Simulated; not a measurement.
C3H8OSi

Input

```
crystal:
  periodic: [false, false, false]
  atoms:
    - { symbol: Si, position_ang: [-1.7932, 0.2405, -0.6281] }
    - { symbol: C, position_ang: [-0.3382, 0.0075, 0.526] }
    - { symbol: C, position_ang: [0.7924, -0.8011, -0.0731] }
    - { symbol: C, position_ang: [1.7742, 0.3518, 0.4484] }
    - { symbol: O, position_ang: [0.5357, 1.1616, 0.674] }
    - { symbol: H, position_ang: [-2.8195, 1.2564, -0.056] }
    - { symbol: H, position_ang: [-1.3805, 0.7909, -1.9665] }
    - { symbol: H, position_ang: [-2.5083, -0.988, -0.8684] }
    - { symbol: H, position_ang: [-0.6704, -0.3281, 1.5489] }
    - { symbol: H, position_ang: [0.8506, -0.9196, -1.1233] }
    - { symbol: H, position_ang: [0.9942, -1.7696, 0.4387] }
    - { symbol: H, position_ang: [2.2618, 0.1511, 1.3982] }
    - { symbol: H, position_ang: [2.3216, 0.8119, -0.304] }
basis:
  gaussian:
    orbitals: "6-31G*"
hamiltonian:
  xc: hf
output:
  orbitals: {}
```

Command:

```sh
python energy_c3h8osi.py
```

Method: SCF hf, Gaussian basis.

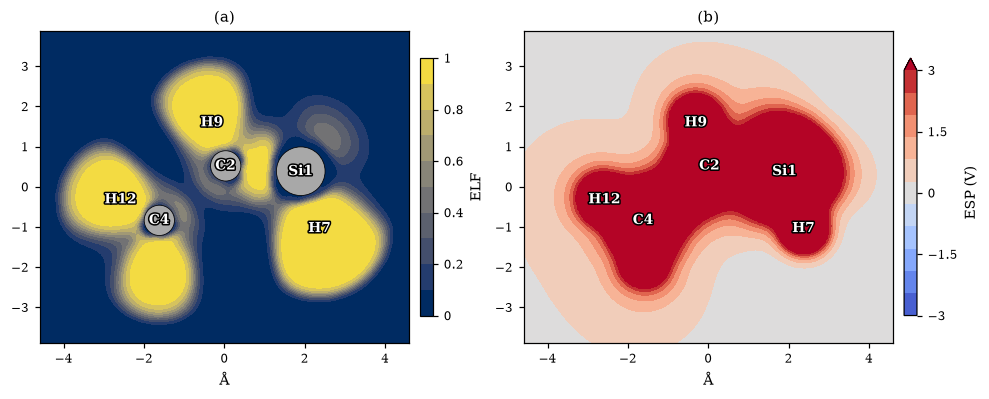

Figure 1. (a) ELF; (b) electrostatic potential on the plane of atoms Si1, C2 and H9. Grey discs cover the atomic cores in the ELF map.

Interpret the plot.

- The plane passes through Si, C and H nuclei.
- C–Si (1.87 Å): the ELF peaks at about 1 between the atoms (a covalent bond).
- The potential has no marked negative region in this plane.

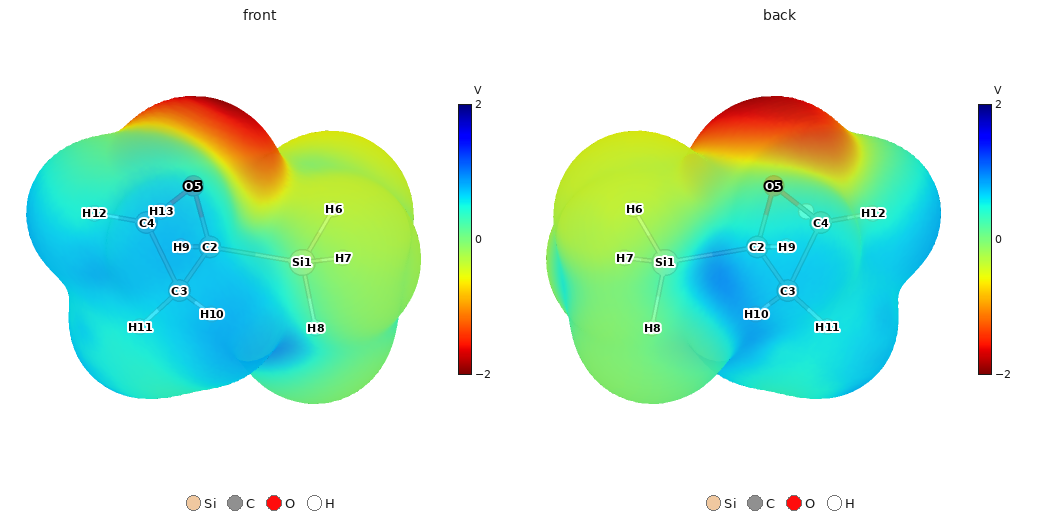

Figure 2. The molecular electrostatic potential painted on the density surface at 0.001 e/bohr³, seen from the front and from behind; the colour scale runs from red (negative) to blue (positive).

Which sites attract a positive test charge, and which a negative one?

A positive charge is drawn to the negative regions and a negative charge to the positive ones. The most negative region (about −1.8 V, or −42 kcal/mol for a unit charge) lies over O5, the most positive (about +0.9 V, or +21 kcal/mol for a unit charge) over Si1. O5 is a likely acceptor of a hydrogen bond.

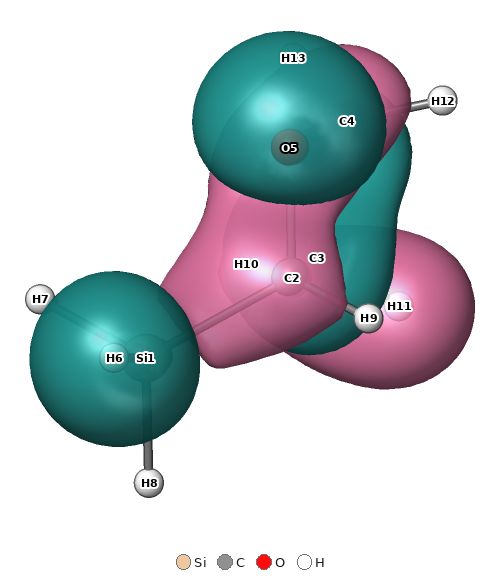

Figure 3. The HOMO−1 at ±0.08 Å⁻³ᐟ² (teal and pink are the two phases), seen at an oblique angle.

Describe this orbital and give its energy.

By Hirshfeld shares it lies mainly on O5 (about 40 %), C3 (about 20 %), C2 (about 10 %), C4 (about 10 %), H6 (about 5 %) and H11 (about 5 %). Its energy is −11.93 eV.

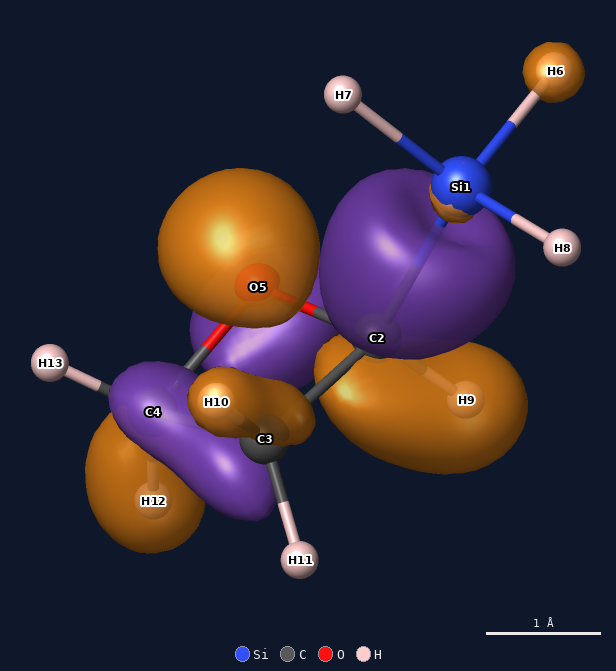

Figure 4. The HOMO at ±0.15 Å⁻³ᐟ² (orange and purple are the two phases), seen at an oblique angle.

Describe this orbital and give its energy.

Its weight (Hirshfeld) is mainly on O5 (about 35 %), C2 (about 20 %), Si1 (about 15 %), C4 (about 5 %) and H9 (about 5 %). Its energy is −10.74 eV.

Cost: the run behind this (13 atoms in its input) took 1.2 s (wall time) on one thread of Arm Neoverse V1. The host was shared, and the program was a development build.
